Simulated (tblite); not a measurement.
**C2H2BrCl (1-bromo-2-chloroethene) at GFN1-xTB**

What is the vertical singlet–triplet gap of C2H2BrCl (1-bromo-2-chloroethene) at GFN1-xTB? 

Program for the calculation: tblite 0.8.0.

17 further runs of the same task are left out: 17 set aside as unsound or not needed.

### Step 1. The molecule

C2H2BrCl has 6 atoms, charge 0, and is taken as a singlet. As SMILES, `Cl/C=C\Br`. The coordinates come from a GFN2-xTB relaxation.

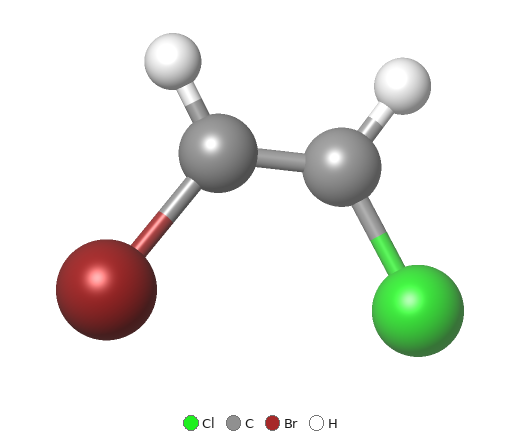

Viewed from a chosen angle; chlorine green, carbon grey, bromine red, hydrogen white.

### Step 2. Energy and forces at GFN1-xTB

xtb_job.py

```python
import json
import numpy as np
from tblite.interface import Calculator
from tblite.interface import symbols_to_numbers

geometry = """
Cl     0.679460    -1.915840     0.224170
C      0.663940    -0.207380     0.115560
C     -0.427190     0.511200    -0.097290
Br    -2.139580    -0.235440    -0.317090
H      1.628860     0.261160     0.236690
H     -0.405500     1.586310    -0.162030
"""
lines = [l.split() for l in geometry.strip().splitlines()]
symbols = [l[0] for l in lines]
numbers = np.array(symbols_to_numbers(symbols))
positions = np.array([l[1:4] for l in lines], float) / 0.529177210903

xtb = Calculator("GFN1-xTB", numbers, positions, charge=0, uhf=0)
xtb.set("accuracy", 0.1)
xtb.add("spin-polarization", 1.0)
sp = xtb.singlepoint()

print(f"total energy: {sp.get('energy') * 2625.4996:.8f} kJ/mol")
eps = np.atleast_2d(sp.get("orbital-energies")) * 27.211386
occ = np.atleast_2d(sp.get("orbital-occupations"))
filled = occ.sum(axis=0) if eps.shape[0] == 1 else occ[0]
homo = np.nonzero(filled > 0.5)[0].max()
print("  MO   occupation   energy/eV")
for i in range(max(0, homo - 4), min(eps.shape[1], homo + 5)):
    print(f"{i + 1:4d} {filled[i]:10.4f} {eps[0, i]:12.4f}")
mu = sp.get("dipole") * 2.541746
print(f"Dipole moment: {np.linalg.norm(mu):.4f} D, components " + " ".join(f"{c:.4f}" for c in mu))
q = sp.get("charges")
g = sp.get("gradient")
print("atom     charge      dE/dx        dE/dy        dE/dz   (Eh/bohr)")
for i, s in enumerate(symbols):
    print(f"{s:<2}{i + 1:<3} {q[i]:9.4f} {g[i, 0]:12.7f} {g[i, 1]:12.7f} {g[i, 2]:12.7f}")
print(f"gradient norm {np.linalg.norm(g):.6f} Eh/bohr")
out = {k: np.asarray(sp.get(k)).tolist() for k in ("energy", "gradient", "charges", "dipole", "orbital-energies", "orbital-occupations")}
out.update(symbols=symbols, positions=(positions * 0.529177210903).tolist())
json.dump(out, open("results.json", "w"))
```

Started as:

```bash
python xtb_job.py
```

What it wrote:

```text
------------------------------------------------------------
  cycle        total energy    energy error   density error
------------------------------------------------------------
      1     -13.37472264692  -1.3480018E+01   3.4168427E-01
      2     -13.39449482918  -1.9772182E-02   2.2134403E-01
      3     -13.38443617004   1.0058659E-02   5.4749285E-02
      4     -13.39849812233  -1.4061952E-02   3.2782358E-03
      5     -13.39850778864  -9.6663104E-06   5.2897680E-04
      6     -13.39850850122  -7.1258288E-07   2.7054301E-04
      7     -13.39850852099  -1.9774626E-08   1.3544876E-04
      8     -13.39850855231  -3.1318002E-08   4.1667510E-05
      9     -13.39850855306  -7.4882323E-10   3.4423830E-06
     10     -13.39850855308  -2.1028512E-11   1.0329177E-06
------------------------------------------------------------

 total:                                   0.014 sec
total energy: -35177.77884671 kJ/mol
  MO   occupation   energy/eV
   8     1.0000     -13.6328
   9     1.0000     -12.7471
  10     1.0000     -12.5357
  11     1.0000     -11.9909
  12     1.0000     -11.4176
  13     0.0000      -7.3073
  14     0.0000      -6.4919
  15     0.0000      -5.0082
  16     0.0000      -3.1721
Dipole moment: 2.2946 D, components 1.3531 1.8509 0.0945
atom     charge      dE/dx        dE/dy        dE/dz   (Eh/bohr)
Cl1     -0.0936   -0.0002441    0.0011872   -0.0001115
C 2      0.0568    0.0020977   -0.0012178    0.0003128
C 3      0.0114   -0.0051245   -0.0004623   -0.0006340
Br4     -0.0594    0.0078966    0.0034862    0.0009924
H 5      0.0429   -0.0023352   -0.0012975   -0.0002486
H 6      0.0419   -0.0022904   -0.0016959   -0.0003110
gradient norm 0.011192 Eh/bohr
```

It took 0.79 s on 1 thread of Intel Xeon at 2.50GHz (Skylake/Cascade Lake), shared host.

### Step 3. The triplet at the same level

job.py

```python
import json
import numpy as np
from ase import Atoms
from ase.units import Bohr
from tblite.ase import TBLite
from ase.units import Hartree
from ase.units import Debye

molecule = Atoms(["Cl", "C", "C", "Br", "H", "H"], positions=Bohr * np.array([
    [1.283993, -3.620413, 0.423620],
    [1.254665, -0.391891, 0.218377],
    [-0.807272, 0.966028, -0.183851],
    [-4.043220, -0.444917, -0.599213],
    [3.078099, 0.493521, 0.447279],
    [-0.766284, 2.997691, -0.306192],
]))
start = molecule.get_positions()

molecule.calc = TBLite(
    method="GFN1-xTB",
    multiplicity=3,
    accuracy=0.1,
    spin_polarization=1.0,
)
print(f"E: {molecule.get_potential_energy() / Hartree:.6f} Eh")
print(f"Dipole: {np.linalg.norm(molecule.get_dipole_moment()) / Debye:.4f} D")
for a, q in zip(molecule, molecule.get_charges()):
    print(f"{a.symbol}{a.index + 1} {q:+.4f}")
print("Forces (eV/angstrom):")
for a, F in zip(molecule, molecule.get_forces()):
    print(f"{a.symbol:<2} {F[0]:11.6f} {F[1]:11.6f} {F[2]:11.6f}")
json.dump(dict(energy=molecule.get_potential_energy(), forces=molecule.get_forces().tolist(), dipole=molecule.get_dipole_moment().tolist(), charges=molecule.get_charges().tolist(),
               symbols=molecule.get_chemical_symbols(), start=start.tolist(), final=molecule.positions.tolist()), open("results.json", "w"))
```

Started as:

```bash
python job.py
```

What it wrote:

```text
------------------------------------------------------------
  cycle        total energy    energy error   density error
------------------------------------------------------------
      1     -13.22069684973  -1.3325993E+01   3.8812778E-01
      2     -13.13201351137   8.8683338E-02   3.3790117E-01
      3     -12.89637460651   2.3563890E-01   2.1927217E-01
      4     -13.17977409739  -2.8339949E-01   1.3313440E-01
      5     -13.25363115116  -7.3857054E-02   7.3578925E-02
      6     -13.25415966454  -5.2851338E-04   6.0985648E-02
      7     -13.25486994145  -7.1027691E-04   3.0857707E-02
      8     -13.25506067751  -1.9073606E-04   1.7681890E-02
      9     -13.25510417992  -4.3502413E-05   2.6343764E-03
     10     -13.25510536823  -1.1883036E-06   1.4972746E-03
     11     -13.25510609167  -7.2344134E-07   3.1536735E-04
     12     -13.25510607735   1.4313850E-08   4.5511851E-04
     13     -13.25510611629  -3.8940628E-08   2.5747799E-04
     14     -13.25510612392  -7.6283797E-09   1.0956671E-04
     15     -13.25510612599  -2.0669173E-09   6.1847912E-06
     16     -13.25510612599  -2.2275515E-12   3.1529533E-06
     17     -13.25510612599  -9.2725827E-13   1.5876740E-06
------------------------------------------------------------

 total:                                   0.040 sec
E: -13.255106 Eh
Dipole: 1.4368 D
Cl1 -0.0337
C2 +0.0002
C3 -0.0113
Br4 -0.0291
H5 +0.0362
H6 +0.0377
Forces (eV/angstrom):
Cl   -0.072903    0.517467   -0.042678
C     6.991424   -5.014124    1.387302
C    -7.635676    4.114203   -1.427567
Br    0.535329    0.239436    0.066249
H     0.091659    0.065218    0.009036
H     0.090167    0.077799    0.007659
```

It took 0.92 s on 1 thread of Intel Xeon at 2.50GHz (Skylake/Cascade Lake), shared host.

### Step 4. Summary of results

At GFN1-xTB:

| quantity | value |
| --- | --- |
| singlet: total energy | -13.39851 Eh |
| singlet: dipole moment | 2.29 D |
| singlet: HOMO energy | -11.42 eV |
| singlet: LUMO energy | -7.31 eV |
| singlet: HOMO–LUMO gap | 4.11 eV |
| singlet: largest force on an atom | 0.447 eV/Å |
| triplet: total energy | -13.25511 Eh |
| triplet: dipole moment | 1.44 D |
| triplet: largest force on an atom | 8.790 eV/Å |
| vertical energy of the triplet above the singlet | 3.902 eV |

What this shows: At this shape the triplet lies 3.90 eV (90 kcal/mol) above the singlet. The largest force (singlet) is 0.45 eV/Å: the shape isn't a stationary point for this species at this level. Mulliken charges (singlet) run from -0.09 on Cl1 to +0.06 on C2.
